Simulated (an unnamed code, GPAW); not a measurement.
# Polarising Y2NOS MXene monolayer with a field along the normal

The dipole of the cell at several fields, atoms fixed. What does the strongest field give, and what length does the slope stand for?

How it was computed: GPAW 26.7.0, plane waves (500 eV), PAW setups, PBE, 9×9 mesh, a dipole layer in the vacuum; geometry relaxed without an applied field with the unnamed code. The cell's area is 10.82 Å², and e/ε0 = 180.95 V Å.

Results, with one row withheld:

| field (V/Å) | dipole (e Å) |
| --- | --- |
| −0.2 | −0.0005 |
| −0.1 | 0.0399 |
| −0.05 | 0.0600 |
| 0.05 | 0.1004 |
| 0.1 | 0.1206 |
| 0.2 | 0.1610 |
| 0.3 | ? |

**Question.** What is the dipole at 0.3 V/Å?

Worked answer. A line through the 6 points has the slope α = 0.404 e Å per V/Å and the intercept p₀ = 0.0802 e Å (r.m.s. residual 2.8e−05). At 0.3 V/Å it gives p = 0.0802 + 0.404 × 0.3 = 0.2013 e Å; the run gives 0.2015 e Å, so the response stays linear to 0.1 % of the induced part. Dividing by ε0 and the area: α/(ε0 A) = 0.404 × 180.95 / 10.82 = 6.75 Å, against 5.54 Å between the outer nuclei.

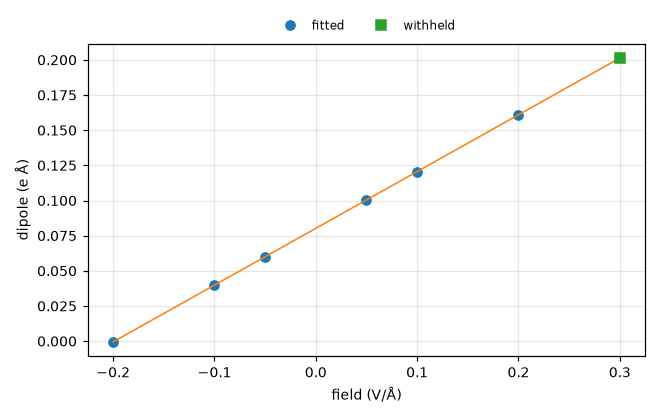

The line and the withheld run.

Caveats: This is the electronic response alone; ions that move would add to it in polar layers. Spin-polarised runs started from parallel moments; another order may lie lower.

Wall times in the study that this comes from, which may hold more runs than are used here (PBE, spin-polarised, Y2SNO, 5 atoms), on shared hosts:

| program | run | k-mesh | cutoff | hardware | runs | wall time |
| --- | --- | --- | --- | --- | --- | --- |
| unnamed code | cell relaxation | 9×9×1 | 420 eV | 4 threads of AMD EPYC 9R14 (Zen 4) | 1 | 60 s |
